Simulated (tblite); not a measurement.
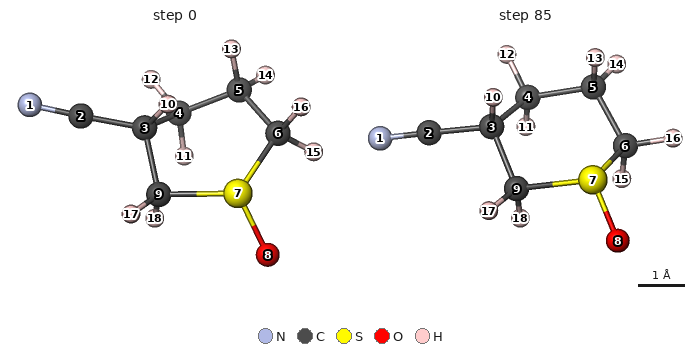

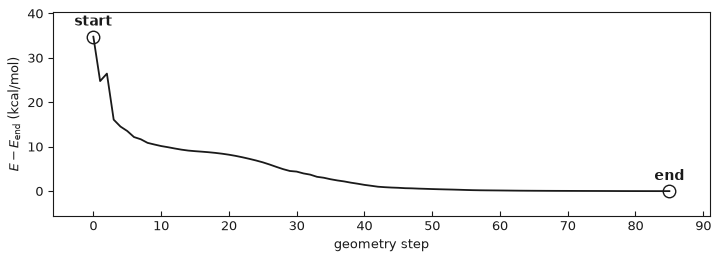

First and last geometry of a relaxation of C$_{6}$H$_{9}$NOS, with the history of the run. A ball-and-stick model, seen at a tilt.

Computed with GFN2-xTB geometry optimisation, gas phase (tblite 0.8.0). 

Q: What do the curves and the structures tell?

A: It converged. Over 85 geometry steps the energy falls by 34.8 kcal/mol. The atom that moves furthest after the best rigid fit is H16 (1.24 Å). By element the largest moves are H 1.24 Å, N 0.95 Å, O 0.80 Å, S 0.53 Å, C 0.50 Å. Near-neighbour distances that change, for instance: S7–O8 1.530 → 1.460 Å, C6–S7 1.788 → 1.854 Å, S7–C9 1.810 → 1.859 Å, C5–H14 1.131 → 1.092 Å. Bond angles that change, for instance: C6–S7–C9 112.4° → 93.8°, C4–C3–C9 103.9° → 111.7°, C6–S7–O8 112.5° → 106.0°. Among other motions, torsion angles change about C6–S7 by about 45°, C5–C6 by about 45°, C3–C4 by about 35°.

Time and hardware: the GFN2-xTB geometry optimisation behind this (18 atoms in its input) took 0.66 s on one thread of Arm Neoverse V1, with a peak memory of 0.18 GiB. The host was shared with other jobs.
